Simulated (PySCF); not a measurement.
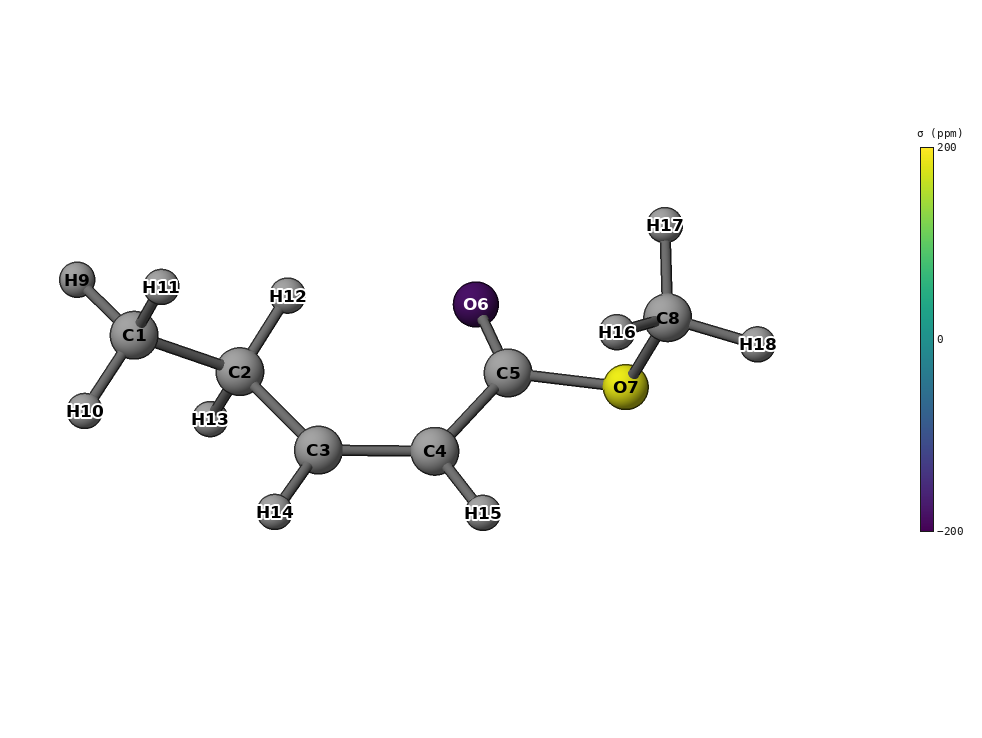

Atoms are coloured by their isotropic NMR shieldings (O only, the others grey). Geometry: an image of a reaction path computed with GFN2-xTB, not a minimum. Level of theory: GIAO PBE0/pcSseg-1 NMR shielding, non-relativistic, gas phase (PySCF 2.14.0).

Give the isotropic NMR shieldings of the O atoms atom by atom.

| atom | σ (ppm) |
| --- | --- |
| O6 | −181.8 |
| O7 | 183.7 |

The PBE0/pcSseg-1 NMR shielding run behind this (18 atoms in its input) took 36 s (wall time) on one thread of Intel Xeon Platinum 8375C, with a peak memory of 0.9 GiB. The host was shared with other jobs, which can slow a run.
